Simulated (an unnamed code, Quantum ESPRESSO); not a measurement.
# puckered GeSe, 1 layer: the energy at a withheld member of a series

How the rows were computed: Quantum ESPRESSO 7.5, PBE, GBRV ultrasoft. Cell and atoms are first relaxed; each strained cell is then held and the atoms relax in it. A periodic run with 15 Å of vacuum in the starting cell gives the vacuum levels, and bands follow along a path. The series steps biaxial strain. Energies count from the lowest.

```
biaxial strain  energy (eV)
          -4 %       0.1060
          -3 %       0.0574
          -2 %       0.0248
          -1 %       0.0062
           0 %       0.0000
           1 %       0.0048
           2 %       0.0191
           3 %       0.0417
```

**Question.** What is the energy at 4 %?

By hand: The rows at 2 % and 3 % give a slope of (0.0417 − (0.0191))/(3 − (2)) = 0.0226, so a straight line gives 0.0643 eV. A parabola through these and the row at 1 % gives 0.0726 eV.

**Check.** 0.0715 eV. The line misses by −0.0072 and the parabola by +0.0011 eV. The parabola does better.

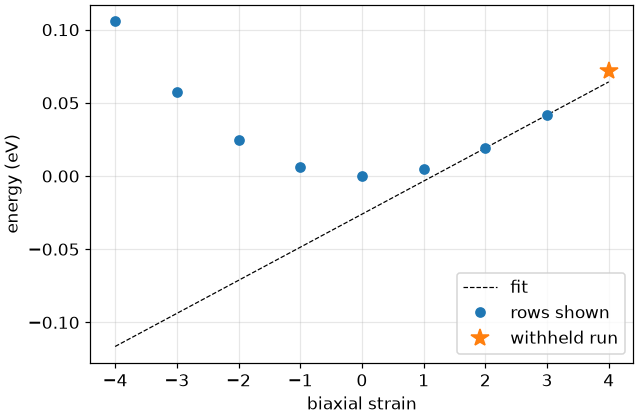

The rows shown, the fit and the withheld run.

Caveats: Semilocal gaps are too small; the 1×1 cell can't ripple over many cells under compression as a free sheet would. No spin-orbit coupling.

Measured cost of this study's runs, whether or not they are used above (PBE, GeSe, 4 atoms), all on 4 MPI ranks of Arm Neoverse V1, shared host:

| program | run | k-mesh | cutoff | runs | wall time |
| --- | --- | --- | --- | --- | --- |
| Quantum ESPRESSO's pw.x | relaxation of atoms | 8×8×1 | 50 Ry | 9 | 52 s to 11 min each |
| Quantum ESPRESSO's pw.x | SCF | 8×8×1 | 40 Ry | 9 | 33 to 39 s each |
| Quantum ESPRESSO's pp.x | post-processing | – | – | 9 | 1.1 s each |
| Quantum ESPRESSO's pw.x | bands at fixed density | – | 40 Ry | 9 | 57 to 61 s each |

Each time is that of one step. Some steps read the files of earlier runs, which need not all be listed here.

[Logs are printed without paths, hosts, clocks, repeated set-up lines and the standing remarks that a program may print on its own settings, such as how far it seeks lower states.]
